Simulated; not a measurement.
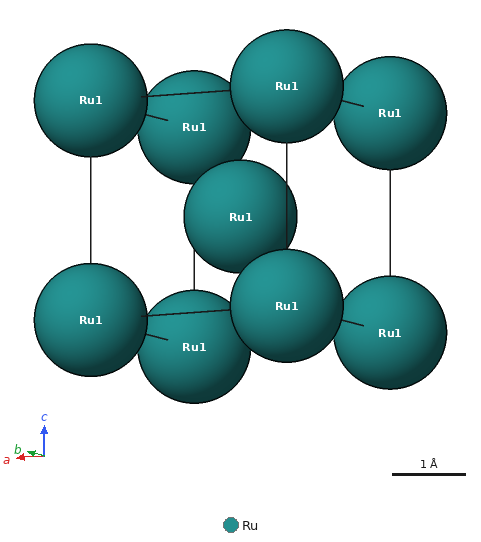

The structure as given in the input (spheres-only view of the cell 2 times as large as that of the calculation, set on its symmetry axes, seen at an oblique angle; atoms are numbered from 1 in the order of the input).

## Ru: one change and its effect

System: Ru (1 atom in the cell).
Method of run 1: DFT PBE, scalar-relativistic, plane waves, PAW, no spin polarisation.

The structure was built on a prototype by a generator; it need not be a known phase. Text and figures count atoms from 1; the logs count them from 0 in places.

**The input, run 1**
```yaml
crystal:
  lattice:
    - [-1.5266493214, 1.5266493214, 1.5266493214]
    - [1.5266493214, -1.5266493214, 1.5266493214]
    - [1.5266493214, 1.5266493214, -1.5266493214]
  atoms:
    - { symbol: Ru, position: [0.0, 0.0, 0.0] }
basis:
  ecutwfc: 600
  ecutrho_ratio: 5
kpoints:
  mp_grid: { grid: [10, 10, 10] }
hamiltonian:
  xc: pbe
scf:
  occupations: { method: gaussian, width: 0.05 }
output:
  forces: true
  stress: true
  eigenvalues: true
```

Hardware: 4 threads of an Arm (aarch64) CPU, shared host.

**Output, shortened to warnings, some set-up lines, iterations and results (run 1)**
```
Basis set: ecut = 600 eV, 459 PW (Γ), exchange–correlation on 48×48×48 points (8 copies of the dense FFT grid, shifted against one another)
Symmetry: 48 space group operations
k-points: 47 of 1000
Initial density: superposition of atomic densities (neutral atoms: chi_scale 0, normalization atom), corrected by the library's trained network
[...]
SCF iter   1: F=—  HF=-5878.063513 eV  |F-HF|=—  |Δ(HF+E_count)|=         —  Δρ=8.47e-3  dr2=1.82e-3  ethr=1.77e-3  ⟨swp⟩=5.2  Hψ=3290  notcnv=0
SCF iter   2: F=—  HF=-5878.063114 eV  |F-HF|=—  |Δ(HF+E_count)|=   3.98e-4  Δρ=4.06e-3  dr2=4.22e-4  ethr=1.14e-5  ⟨swp⟩=2.2  Hψ=1208  notcnv=0
SCF iter   3: F=—  HF=-5878.063220 eV  |F-HF|=—  |Δ(HF+E_count)|=   1.06e-4  Δρ=5.89e-4  dr2=4.62e-5  ethr=2.64e-6  ⟨swp⟩=2.2  Hψ=936  notcnv=0
SCF iter   4: F=—  HF=-5878.063206 eV  |F-HF|=—  |Δ(HF+E_count)|=   1.41e-5  Δρ=1.60e-4  dr2=2.47e-6  ethr=2.89e-7  ⟨swp⟩=2.5  Hψ=780  notcnv=0
SCF iter   5: F=—  HF=-5878.063206 eV  |F-HF|=—  |Δ(HF+E_count)|=   2.96e-7  Δρ=3.68e-5  dr2=1.34e-7  ethr=1.54e-8  ⟨swp⟩=2.5  Hψ=872  notcnv=0
SCF iter   6: F=-5878.063206 eV  HF=-5878.063206 eV  |F-HF|=8.91e-9  |Δ(HF+E_count)|=   2.49e-9  Δρ=1.03e-5  dr2=1.43e-8  ethr=6.25e-10  ⟨swp⟩=4.4  Hψ=2012  notcnv=0
SCF 1 converged in 6 iterations: F = -5878.063206 eV  dr2 = 1.43e-8
SCF converged after 6 iterations
Free energy (F): -5878.063206 eV
Harris-Foulkes:  -5878.063206 eV  (|F-HF|=8.91e-9)
Internal energy: -5878.060402 eV  (E = F + TS)
E sigma→0 (E₀):  -5878.061804 eV
Entropy (-TS):   -0.002804 eV (-2.804 meV/atom)
Fermi energy:    22.327974 eV
--- Per-component energies (eV) ---
  E_band       = -70.230535
  E_kinetic    = 513.579046
  E_local      = -1308.184719  (includes V_loc(G=0)·N_el)
  E_nonlocal   = 343.922147
  E_hartree    = 420.463821
  E_xc         = -189.982658
  E_vxc        = -238.453529  (∫ρ·V_xc dr)
  E_paw        = -3460.997982  (= ΣΔE_a)
  E_vpaw       = -222.026024  (= ΣTr[D̂ρ^β])
  E_aug_tail   = 0.000040  (compensation charges beyond the density's cutoff)
  E_ewald      = -2196.860096
  E_smearing   = -0.002804  (= −TS)
  E_closure    = 0.000000  (closes the sum)
  Σ components = -5878.063206   (vs F -5878.063206, Δ=0.00e0)
--- Forces (eV/Å), atoms counted from 1 ---
  atom   1  Ru    -0.00000000     0.00000000    -0.00000000
  max |Σ_I F_I| component: 6.16e-32 eV/Å
--- Stress (GPa, compression-positive) ---
       -0.138916       0.000000       0.000000
        0.000000      -0.138916       0.000000
       -0.000000      -0.000000      -0.138916
  P = ⅓ Tr σ = -0.1389 GPa (-1.389 kbar)
```

Run 2 used a changed input.

**The two runs side by side**

| quantity | run 1 | run 2 |
| --- | --- | --- |
| outcome | converged | converged |
| free energy per atom (eV) | −5878.0632 | −5879.5541 |
| energy per atom, smearing taken to zero (eV) | −5878.0618 | −5879.5532 |
| gap on the mesh (eV) | 0.00 | 0.00 |
| pressure (GPa) | −0.14 | −12.52 |
| largest force (eV/Å) | 0.000 | 0.000 |
| SCF iterations | 6 | 17 |
| irreducible k-points | 47 | 47 |
| plane waves at Γ | 459 | 459 |

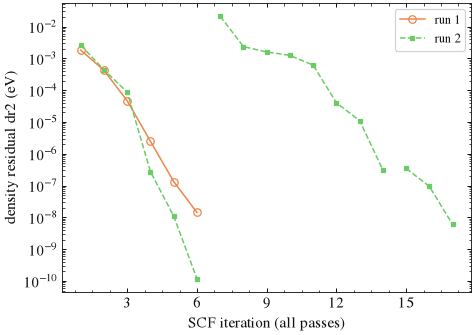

Convergence of the two runs: density residual dr2 against the SCF iteration. A break in a curve parts two SCF passes. Run 1 takes 6 iterations in all, and run 2 takes 17.

What was changed in the input?

The change (lines with − go, lines with + come):
```diff
-  xc: pbe
+  xc: hse06
```

The total energies belong to different methods, so their difference says nothing on which is more stable or more accurate. The pressure goes from −0.14 to −12.52 GPa. The functional changes from PBE to HSE06. The SCF takes 17 iterations against 6.

**Output, shortened to warnings, some set-up lines, iterations and results (run 2)**
```
Warning: output.stress: scf.convergence.dr2_threshold = 1e-7 eV (the SCF's general default) is looser than the 1e-10 eV advised for a printed stress (1e-10 eV for each atom of the cell: 1). What an SCF threshold leaves in a stress goes as its square root, and in the free energy as the threshold itself, and one threshold admits the most on a small cell: of the crystals measured, under no hybrid …
Warning: output.stress: scf.exx.energy_threshold = 1e-6 eV is looser than the 1e-8 eV advised for a stress under a hybrid functional (1e-8 eV for each atom of the cell: 1). Every SCF of the exchange loop can meet its threshold on dr2 while the loop round them stops early: no threshold on dr2 bounds what that leaves in the stress. Set scf.exx.energy_threshold to 1e-8 eV or tighter. The threshold …
Basis set: ecut = 600 eV, 459 PW (Γ), exchange–correlation on 48×48×48 points (8 copies of the dense FFT grid, shifted against one another)
Symmetry: 48 space group operations
k-points: 47 of 1000
Initial density: superposition of atomic densities (neutral atoms: chi_scale 0, normalization atom), corrected by the library's trained network
[...]
SCF iter   1: F=—  HF=-5878.063852 eV  |F-HF|=—  |Δ(HF+E_count)|=         —  Δρ=8.97e-3  dr2=2.61e-3  ethr=1.77e-3  ⟨swp⟩=6.6  Hψ=2256  notcnv=0
SCF iter   2: F=—  HF=-5878.064009 eV  |F-HF|=—  |Δ(HF+E_count)|=   1.57e-4  Δρ=4.00e-3  dr2=4.35e-4  ethr=1.63e-5  ⟨swp⟩=3.1  Hψ=1328  notcnv=0  defer=4
SCF iter   3: F=—  HF=-5878.064096 eV  |F-HF|=—  |Δ(HF+E_count)|=   8.67e-5  Δρ=1.28e-3  dr2=8.66e-5  ethr=2.72e-6  ⟨swp⟩=2.9  Hψ=1038  notcnv=0
SCF iter   4: F=—  HF=-5878.064091 eV  |F-HF|=—  |Δ(HF+E_count)|=   4.55e-6  Δρ=9.29e-5  dr2=2.75e-7  ethr=1.62e-9  ⟨swp⟩=3.3  Hψ=2308  notcnv=0
SCF iter   5: F=—  HF=-5878.064091 eV  |F-HF|=—  |Δ(HF+E_count)|=   3.99e-7  Δρ=1.42e-5  dr2=1.10e-8  ethr=1.62e-9  ⟨swp⟩=3.0  Hψ=1115  notcnv=0
[... 10 lines ...]
SCF 2 stopped early in 8 iterations: F = -5879.554035 eV  dr2 = 3.09e-7
SCF iter   1: F=—  HF=-5879.554052 eV  |F-HF|=—  |Δ(HF+E_count)|=         —  Δρ=8.17e-5  dr2=3.45e-7  ethr=5.52e-7  ⟨swp⟩=3.2  Hψ=1364  notcnv=0
SCF iter   2: F=—  HF=-5879.554052 eV  |F-HF|=—  |Δ(HF+E_count)|=   3.42e-7  Δρ=4.64e-5  dr2=9.43e-8  ethr=1.74e-9  ⟨swp⟩=3.0  Hψ=1244  notcnv=0
SCF iter   3: F=-5879.554052 eV  HF=-5879.554052 eV  |F-HF|=2.49e-9  |Δ(HF+E_count)|=   3.45e-8  Δρ=1.23e-5  dr2=6.01e-9  ethr=5.05e-10  ⟨swp⟩=2.8  Hψ=1044  notcnv=0
SCF 3 converged in 3 iterations: F = -5879.554052 eV  dr2 = 6.01e-9
  Residual-converged pass: ⟨swp⟩=3.0  Hψ=1282  notcnv=0  max |occ|·‖R‖ = 2.3e-6 eV (tolerance 2.4e-6 eV)  dr2=5.86e-9  dr2_onsite=6.01e-10  max |Δocc| = 3.6e-10
hybrid outer 2: dexx = +5.374e-7 eV, tail = 2.88e-8 eV, Δε = 1.69e-3 eV (about 8.54e-5 eV left of the loop's levels)
hybrid SCF converged: 2 outer / 11 inner (+6 warm-up), last move |dexx| = 5.37e-7 eV, tail = 2.88e-8 eV
Stability not checked: this state was not tested for a lower state beside it, because the functional holds exact exchange (a hybrid, or Hartree-Fock), whose exchange loop this test does not read (fock_operator; see scf.lower_state_search)
Free energy (F): -5879.554052 eV
Frozen-core exchange: fock
Harris-Foulkes:  -5879.554052 eV  (|F-HF|=2.49e-9)
Internal energy: -5879.552410 eV  (E = F + TS)
E sigma→0 (E₀):  -5879.553231 eV
Entropy (-TS):   -0.001642 eV (-1.642 meV/atom)
Fermi energy:    22.053436 eV
--- Per-component energies (eV) ---
  E_band       = -106.756668
  E_kinetic    = 513.157057
  E_local      = -1302.935356  (includes V_loc(G=0)·N_el)
  E_nonlocal   = 341.672937
  E_hartree    = 417.562143
  E_xc         = -152.027944
  E_vxc        = -189.136919  (∫ρ·V_xc dr)
  E_exx        = -54.290937  (= α·E_x^exact, valence–valence)
  E_paw        = -3445.339880  (= ΣΔE_a)
  E_vpaw       = -196.058481  (= ΣTr[D̂ρ^β])
  E_aug_tail   = 0.000039  (compensation charges beyond the density's cutoff)
  E_ewald      = -2196.860096
  E_core_change = -0.490376  (= ΣΔE_core)
  E_smearing   = -0.001642  (= −TS)
  E_closure    = 0.000002  (closes the sum)
  Σ components = -5879.554052   (vs F -5879.554052, Δ=-9.09e-13)
--- Forces (eV/Å), atoms counted from 1 ---
  atom   1  Ru     0.00000000    -0.00000000    -0.00000000
  max |Σ_I F_I| component: 1.97e-31 eV/Å
--- Stress (GPa, compression-positive) ---
      -12.522951       0.000000       0.000000
        0.000000     -12.522951       0.000000
        0.000000       0.000000     -12.522951
  P = ⅓ Tr σ = -12.5230 GPa (-125.230 kbar)
```

For run 2: Warnings: the exchange loop's threshold is looser than advised for the stress; the SCF threshold is looser than advised for the printed stress. The cell is under a tension of 12.5 GPa at this level, so it is not at its equilibrium volume.

Wall times: PBE single point, 0.34 s; HSE06 single point, 18 s. They ran on 4 threads (processor not recorded). This isn't a like-for-like benchmark. The program was a development build.
